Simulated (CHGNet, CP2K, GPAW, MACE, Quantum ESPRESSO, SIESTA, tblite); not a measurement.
# Predicting plane-wave site energies from CHGNet 0.3.0: In in place of Ga in generalised stacking fault on (111) (shuffle set) of a GaAs-GaSb solid solution (48 atoms)

The cell holds 48 atoms: 24 Ga, 10 Sb and 14 As. Its edges and angles: a = 8.267 Å, b = 7.159 Å, c = 20.540 Å, α = 90.0°, β = 80.3°, γ = 90.0°. Zinc-blende GaAs lattice (a = 5.8453 Å, the value set for the mixture), cell with z along [111], 2 x 1 x 2 periods; the third cell vector is tilted by 0.833 of 1/2[1-10] and lengthened by 0 Å, so the cell holds one fault (shuffle set); displaced by a Gaussian of 0.01 Å; 10 of 24 As sites given to Sb at random (lattice constant by Vegard's rule between GaAs and GaSb). Then the atoms were relaxed with MACE MPA-0 medium in the fixed cell.

Calculated with Quantum ESPRESSO 7.5: PBE; plane waves, SSSP efficiency, 70/560 Ry; k-points Γ. The cheaper level is CHGNet 0.3.0, trained on PBE(+U) plane-wave data, no dispersion term. Each row is one cell with In in place of Ga, relaxed with MACE MPA-0 medium; both levels solve the same cells, and energies are counted from site Ga13 at each level.

| energy from CHGNet 0.3.0 (eV) | energy from plane waves (eV) | site |
| --- | --- | --- |
| 0.000 | 0 | Ga13 |
| 0.089 | 0.1400 | Ga37 |
| 0.118 | 0.1466 | Ga3 |
| 0.119 | ? | ? |
| 0.203 | 0.2086 | Ga9 |

Task: Fit a straight line to the rows given and interpolate to the withheld row.

**Working.**

Take u as the energy from CHGNet 0.3.0 and v as that from plane waves.

```
   u (eV)    v (eV)
        0         0
0.0891110  0.139992
 0.118271  0.146620
 0.202575  0.208627
```

With n = 4: mean u = 0.102489, mean v = 0.123810, Σ(u − ū)² = 0.020949, Σ(u − ū)(v − v̄) = 0.021322. Slope b = 0.021322 / 0.020949 = 1.0178; intercept a = v̄ − b ū = 0.019499.

At the withheld site u = 0.1189, and v = a + b u.

Prediction at 0.119: 0.1405 eV. The run gave 0.1349 eV, so the fit is high by 0.0056 eV (4.1 % of the value).

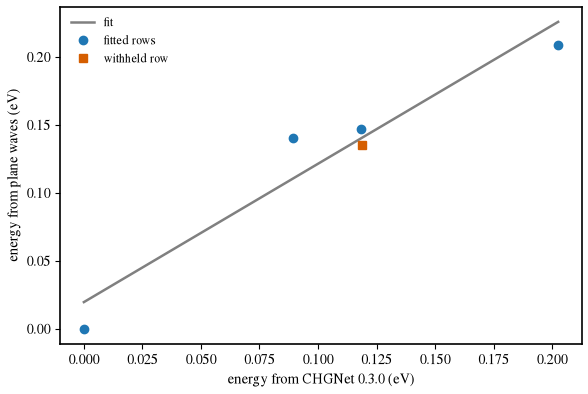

The fit, the rows that it rests on and the withheld row.

The slope of 1.0 says that CHGNet 0.3.0 spreads the sites about as widely as plane waves do. Taken as it stands, without the line, its value misses the withheld site by 0.016 eV. Among the rows given, the largest miss of the fit is at 0.089, by 0.030 eV (14 % of the range of the table).

Limits: Few sites, one cell. The geometries are those of MACE MPA-0 medium, not of DFT.

Wall times in the study that this comes from, which may hold more runs than are used here (48 atoms), on shared hosts:

| program | run | level | formula | k-mesh | hardware | runs | wall time |
| --- | --- | --- | --- | --- | --- | --- | --- |
| Quantum ESPRESSO's pw.x | SCF | PBE | Ga12Sb5As7 | 1×1×1 | 4 MPI ranks of Arm Neoverse V1 | 1 | 12 min |
| Quantum ESPRESSO's pw.x | SCF | PBE | InGa23Sb10As14 | 1×1×1 | 4 MPI ranks of Arm Neoverse V1 | 5 | 11 to 14 min each |

[Logs are printed without paths, hosts, clocks, repeated set-up lines and the standing remarks that a program may print on its own settings, such as how far it seeks lower states.]

[Hosts, paths, dates, database ids (printed as entryN), source tags and the programs' standing remarks are cut or masked in the printed files.]
